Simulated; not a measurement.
# Run report: InPH5ClO2, nudged elastic band (part 2 of 2)

Continued. System: InPH5ClO2. Method: RKS revPBE-D4/def2-SVP. It belongs to a series of runs on one base structure; here: band between the two ends.

Geometry of the input (Å):
```
In 0.1252  -0.1469  0.0631
Cl -0.1840  -1.2569  2.1585
O  2.0004  0.0843  -0.6667
H  2.6263  -0.2609  0.0026
O  -1.4972  0.3327  -1.0509
H  -2.2933  0.0705  -0.5444
P  0.2304  2.9723  1.2238
H  1.3163  2.3373  0.5144
H  -0.7707  2.4881  0.3025
H  0.0572  1.8683  2.1378
```

## Log, continued
```
NEB iter  37: max|band force component| = 1.963e-1 eV/Å  barrier→ = 0.9627 eV  barrier← = 0.4074 eV  CI = image 4  Δτ_max = 0.0300 Å  (164 SCF iters)
the calculation of the forces begins
reference -31147.66254508 eV, -1144.6554858876 hartree; 37, 37 occupied and 78, 78 virtual orbitals, 1294 factors
1294 factors; their error is unknown
mean field evaluation 2112: about -31133.5525 eV, gradient 8.4e1 eV
mean field -31147.20846817 eV, -1144.6387988690 hartree, gradient 1.8e-5 eV, S^2 0.000000; 1 other end points of the search recorded, 0 dependent functions left out
the calculation of the forces begins
reference -31147.20853217 eV, -1144.6388012211 hartree; 37, 37 occupied and 78, 78 virtual orbitals, 1294 factors
NEB iter  38: max|band force component| = 2.249e-2 eV/Å  barrier→ = 0.9627 eV  barrier← = 0.4074 eV  CI = image 4  Δτ_max = 0.0000 Å  (375 SCF iters)
```

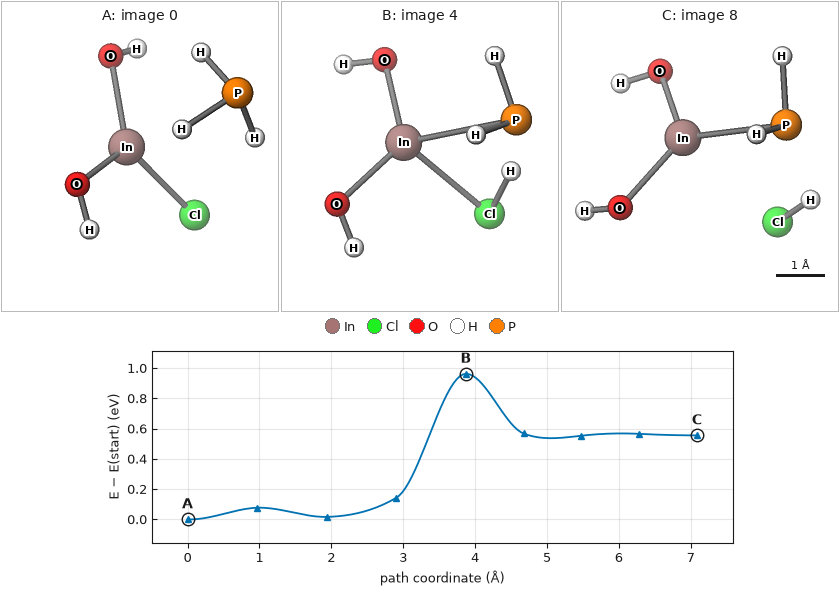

*Images of the last band (counted from 0; ball-and-stick, seen at a tilt) above the energy along the path; the line is a cubic interpolation that uses the forces.*

The highest image is number 4, 0.963 eV above the start and 0.407 eV above the end (the climbing image); the end lies 0.555 eV above the start. A further maximum stands at image 1, 0.077 eV from the start, so the path isn't one elementary step. A further maximum stands at image 7, 0.565 eV from the start, so the path isn't one elementary step. The path is 7.09 Å long. The band converged in 38 iterations.

```
Total energy: -31147.82606001 eV, -1144.6614949506 hartree
Atom 0 at     0.242047     0.389419     0.002377 Å, force    -0.000013    -0.000012     0.000014 eV/Å
Atom 1 at    -0.544335    -0.438216     2.409430 Å, force     0.000051     0.000027    -0.000031 eV/Å
Atom 2 at     2.225232     0.071539    -0.295460 Å, force     0.000018     0.000016     0.000003 eV/Å
Atom 3 at     2.331123    -0.723463    -0.856497 Å, force    -0.000026    -0.000034    -0.000013 eV/Å
Atom 4 at    -1.246579    -0.108876    -1.292939 Å, force    -0.000005    -0.000017     0.000199 eV/Å
Atom 5 at    -2.021589    -0.383782    -0.762105 Å, force     0.000018     0.000035    -0.000168 eV/Å
Atom 6 at     0.115572     2.680617     1.495823 Å, force    -0.000029    -0.000036    -0.000049 eV/Å
Atom 7 at     1.436288     2.769711     0.943821 Å, force     0.000007     0.000013    -0.000000 eV/Å
Atom 8 at    -0.648192     3.101322     0.356592 Å, force    -0.000003    -0.000002     0.000037 eV/Å
Atom 9 at    -0.278867     1.130531     2.139761 Å, force    -0.000018     0.000009     0.000009 eV/Å
Dipole moment:    -0.125434     0.193397    -0.067871 e Å
this run last wrote the band of iteration 38 to [file]
```

## The last band as extended XYZ (Å, eV, eV/Å)
```
10
Properties=species:S:1:pos:R:3:forces:R:3 image=0 energy=-31148.78865
In    0.1252   -0.1469    0.0631   -0.0016   0.0100   0.0048
Cl   -0.1840   -1.2569    2.1585    0.0012   0.0059  -0.0056
O     2.0004    0.0843   -0.6667    0.0096  -0.0026   0.0124
H     2.6263   -0.2609    0.0026   -0.0171   0.0040  -0.0126
O    -1.4972    0.3327   -1.0509   -0.0083  -0.0089   0.0193
H    -2.2933    0.0705   -0.5444    0.0183   0.0081  -0.0113
P     0.2304    2.9723    1.2238   -0.0025  -0.0217  -0.0112
H     1.3163    2.3373    0.5144    0.0002   0.0013   0.0086
H    -0.7707    2.4881    0.3025   -0.0014   0.0025   0.0048
H     0.0572    1.8683    2.1378    0.0017   0.0014  -0.0091
10
Properties=species:S:1:pos:R:3:forces:R:3 image=1 energy=-31148.71168
In    0.1665   -0.0742    0.2366   -0.0006   0.0008  -0.0033
Cl   -0.3467   -1.1497    2.3089    0.0038  -0.0033  -0.0042
O     2.0920    0.2852   -0.2959   -0.0019   0.0033  -0.0068
H     2.4953   -0.5222   -0.6723    0.0054  -0.0055   0.0142
O    -1.3614    0.2488   -1.0635   -0.0032   0.0028   0.0008
H    -2.1853   -0.0861   -0.6549   -0.0022   0.0023   0.0021
P     0.1693    2.9925    1.2468   -0.0003  -0.0003  -0.0001
H     1.3492    2.4287    0.6407   -0.0010   0.0010  -0.0025
H    -0.7338    2.4799    0.2431   -0.0017  -0.0004   0.0005
H    -0.0343    1.8859    2.1514    0.0017  -0.0007  -0.0007
10
Properties=species:S:1:pos:R:3:forces:R:3 image=2 energy=-31148.77220
In    0.1916   -0.1975    0.3377   -0.0007  -0.0048   0.0035
Cl   -0.5065   -0.9795    2.4724    0.0015  -0.0109   0.0001
O     2.1782   -0.0738   -0.0500   -0.0011  -0.0007   0.0027
H     2.2816    0.0761   -1.0122    0.0014   0.0117   0.0048
O    -1.1845    0.0800   -1.1322    0.0005   0.0074   0.0036
H    -2.0630   -0.1671   -0.7786   -0.0014   0.0096   0.0007
P     0.1847    3.0000    1.2281    0.0005   0.0002  -0.0097
H     1.3554    2.3151    0.7338   -0.0010  -0.0077  -0.0051
H    -0.6741    2.4882    0.1867   -0.0011  -0.0136  -0.0043
H    -0.1526    1.9474    2.1551    0.0015   0.0089   0.0036
10
Properties=species:S:1:pos:R:3:forces:R:3 image=3 energy=-31148.64535
In    0.1984   -0.0146    0.1980   -0.0163  -0.1391   0.0660
Cl   -0.5047   -0.7871    2.3657   -0.0003  -0.1275  -0.0237
O     2.1825    0.1227   -0.1971   -0.0163   0.0103   0.0381
H     2.3773   -0.4972   -0.9300    0.0122   0.0731  -0.0254
O    -1.2479   -0.0261   -1.2265    0.0004   0.0446   0.0134
H    -2.0575   -0.3739   -0.7991   -0.0151   0.0207  -0.0268
P     0.1422    2.9817    1.4972    0.0153   0.1000   0.0091
H     1.3663    2.5694    0.8590   -0.0159  -0.0790  -0.0157
H    -0.6714    2.8323    0.3168    0.0042  -0.0889  -0.0060
H    -0.1745    1.6816    2.0567    0.0317   0.1859  -0.0291
10
Properties=species:S:1:pos:R:3:forces:R:3 image=4 energy=-31147.82600
In    0.2420    0.3894    0.0024    0.0000   0.0000   0.0000
Cl   -0.5443   -0.4382    2.4094    0.0001   0.0000   0.0000
O     2.2252    0.0715   -0.2955    0.0000   0.0000   0.0000
H     2.3311   -0.7235   -0.8565    0.0000   0.0000   0.0000
O    -1.2466   -0.1089   -1.2929    0.0000   0.0000   0.0002
H    -2.0216   -0.3838   -0.7621    0.0000   0.0000  -0.0002
P     0.1156    2.6806    1.4958    0.0000   0.0000   0.0000
H     1.4363    2.7697    0.9438    0.0000   0.0000   0.0000
H    -0.6482    3.1013    0.3566    0.0000   0.0000   0.0000
H    -0.2789    1.1305    2.1398    0.0000   0.0000   0.0000
10
Properties=species:S:1:pos:R:3:forces:R:3 image=5 energy=-31148.22076
In    0.2503    0.5493   -0.1403    0.0312   0.0529  -0.0633
Cl   -0.5220   -0.4717    2.5927   -0.0137  -0.0090   0.0498
O     2.1581   -0.0805   -0.4525   -0.0094  -0.0267  -0.0254
H     2.1564   -0.9037   -0.9793   -0.0188  -0.0277  -0.0105
O    -1.2525   -0.2780   -1.2425    0.0244  -0.0680  -0.0069
H    -2.0805   -0.2532   -0.7229    0.0076   0.0260  -0.0139
P     0.2139    2.6455    1.3127   -0.0031  -0.0131  -0.0556
H     1.5318    3.0078    0.8729   -0.0036   0.0833  -0.0015
H    -0.5072    3.4244    0.3464    0.0181   0.0864  -0.0083
H    -0.3375    0.8489    2.5536   -0.0327  -0.1041   0.1357
10
Properties=species:S:1:pos:R:3:forces:R:3 image=6 energy=-31148.23536
In    0.2892    0.6504   -0.1783    0.0048   0.0004  -0.0166
Cl   -0.5178   -0.5116    2.6540    0.0046   0.0093  -0.0074
O     2.1263   -0.0687   -0.6847   -0.0022   0.0135   0.0004
H     1.9864   -0.8526   -1.2537    0.0159  -0.0049   0.0148
O    -1.2323   -0.3329   -1.1259    0.0156  -0.0326  -0.0159
H    -1.8880   -0.6189   -0.4600   -0.0320   0.0489   0.0160
P     0.1602    2.7647    1.2288    0.0012  -0.0090   0.0254
H     1.5467    3.0849    1.0097   -0.0134  -0.0082  -0.0118
H    -0.3147    3.5834    0.1432   -0.0057  -0.0225   0.0079
H    -0.5454    0.7901    2.8075    0.0112   0.0052  -0.0127
10
Properties=species:S:1:pos:R:3:forces:R:3 image=7 energy=-31148.22317
In    0.2459    0.6611   -0.1302   -0.0032  -0.0010  -0.0025
Cl   -0.3890   -0.4883    2.6749    0.0051  -0.0038   0.0028
O     2.0425   -0.2264   -0.5164    0.0011  -0.0016   0.0064
H     1.9261   -0.8884   -1.2267   -0.0058  -0.0055   0.0020
O    -1.4631    0.0003   -1.0450   -0.0020   0.0133   0.0019
H    -1.6127   -0.9311   -0.7870    0.0064  -0.0095  -0.0166
P     0.2067    2.7835    1.2618    0.0022  -0.0006  -0.0009
H     1.5174    3.2109    0.8511   -0.0014   0.0010  -0.0062
H    -0.4903    3.5480    0.2618   -0.0045  -0.0009   0.0064
H    -0.3728    0.8193    2.7965    0.0021   0.0086   0.0066
10
Properties=species:S:1:pos:R:3:forces:R:3 image=8 energy=-31148.23341
In    0.2005    0.6491   -0.0967    0.0029  -0.0024  -0.0049
Cl   -0.1861   -0.4255    2.8203   -0.0015   0.0041   0.0013
O     1.9858   -0.2427   -0.5276   -0.0079   0.0066   0.0047
H     1.8370   -1.0854   -0.9998    0.0019  -0.0047  -0.0026
O    -1.5602    0.0038   -0.9041    0.0040   0.0068   0.0036
H    -1.4458   -0.8799   -1.3056   -0.0003  -0.0047  -0.0024
P     0.1985    2.7966    1.2494    0.0041   0.0210  -0.0265
H     1.4062    3.2991    0.6473   -0.0210  -0.0075   0.0085
H    -0.6832    3.4905    0.3465    0.0164  -0.0136   0.0166
H    -0.1419    0.8833    2.9111    0.0015  -0.0057   0.0017
```

## Summary

- outcome: converged
- highest image above the start: 0.963 eV
- highest image above the end: 0.407 eV
- wall time: 5.5 min (CPU time 20 min)
- peak memory: 0.18 GiB

Whether the highest image is a saddle point, and of what order, was not checked.

Hardware: 4 threads of Arm Neoverse V1. The host was shared, and the program was a development build.
